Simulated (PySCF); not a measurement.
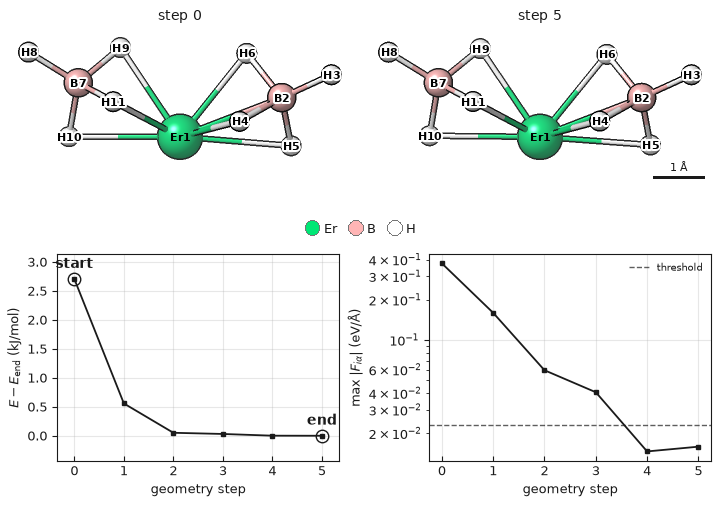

First and last geometry of a relaxation of ErB₂H₈ (charge +1), with the history of the run. A ball-and-stick model, seen from a free direction.

The start is a saddle point found before, displaced along its imaginary mode.

These are results of RKS PBE0, Er lcecp-1-SVP with ECP57, B def2-SVP, H def2-SVP; non-relativistic Hamiltonian with scalar-relativistic core potentials; density fitting in PySCF 2.14.0, not measurements. 

What do the curves and the structures tell?

It converged. The energy falls by 2.71 kJ/mol in 5 geometry steps. The largest force component goes from 0.38 to 0.016 eV/Å. The largest moves after the best rigid fit, 0.026 Å, are those of H5 and H10. Largest moves by element: H 0.026 Å, Er 0.003 Å, B 0.003 Å. Among the contacts that change: B2–H5 1.283 → 1.262 Å, B2–H4 1.294 → 1.273 Å, Er1–H10 2.214 → 2.200 Å, Er1–H11 2.135 → 2.123 Å. Cost: 20 s on 2 threads of Arm Neoverse V2, with other jobs on the host, peak memory 2 GiB.

```
step  E − E(0), kJ/mol  largest force component, eV/Å
   0              0.00                         0.3754
   1             -2.15                         0.1599
   2             -2.65                         0.0594
   3             -2.67                         0.0406
   4             -2.70                         0.0146
   5             -2.71                         0.0159
```
